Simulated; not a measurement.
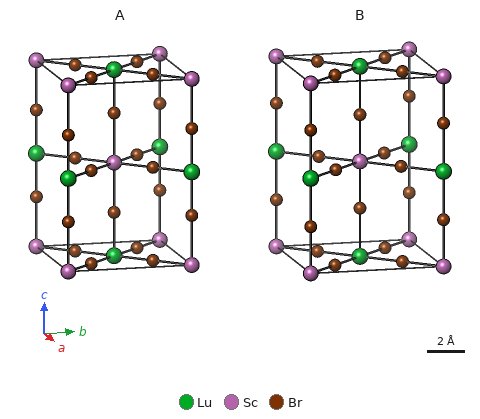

Two geometries of solid LuScBr6 (built on the ZrCrF6-139 type type), drawn at one scale. One is the start of a relaxation, the other its converged end. The picture is a ball-and-stick view of the conventional cell (2 times the calculation's cell), seen slightly off an axis. Lengths and directions refer to the drawn axes.

Method: DFT, PBEsol, plane waves, PAW. (plane-wave cutoff 420 eV; k-point mesh 4 × 4 × 4; occupations fermi dirac; smearing width 0.03 eV; no spin polarisation; cell and atoms relaxed; force threshold 0.01 eV/Å; at most 120 steps)

Which of the two is the end point?

Answer. Structure B is the relaxed one. Over 4 accepted moves (5 points after the start) the energy falls by 253 meV per atom. The largest force component goes from 3.2 to 0.00063 eV/Å. Pressure: 10.26 GPa at the start and 0.00 GPa at the end. At 1 point the geometry stayed and the basis and grid were re-selected for the new cell (energy shift of 0.8 meV per atom at most each time). The largest moves relative to the cell, 0.22 Å, are those of Br atoms. Lu and Sc stay in place. Cell: a = b 6.988 → 7.517 Å (+7.6 %), c 10.417 → 10.634 Å (+2.1 %). Volume +18.1 %. Among the contacts that change: Br–Lu 2.429 → 2.702 Å, Br–Lu 2.472 → 2.701 Å, Br–Sc 2.780 → 2.615 Å, Br–Sc 2.469 → 2.614 Å. The space group (tolerance 0.01 Å) goes from I4/mmm (No. 139) to Fm-3m (No. 225).

Run time: the PBEsol relaxation behind this (8 atoms in its input) took 60 s of wall time on 4 threads of AMD EPYC (Zen 3), with a peak memory of 0.85 GiB. Launch command: `dft run input.yaml --threads 4 --pin off --max-ram 4608MiB --backend cpu --events-out ev --progress --plain --runs-dir out`. The host was shared, so the time is rough. The program was a development build.
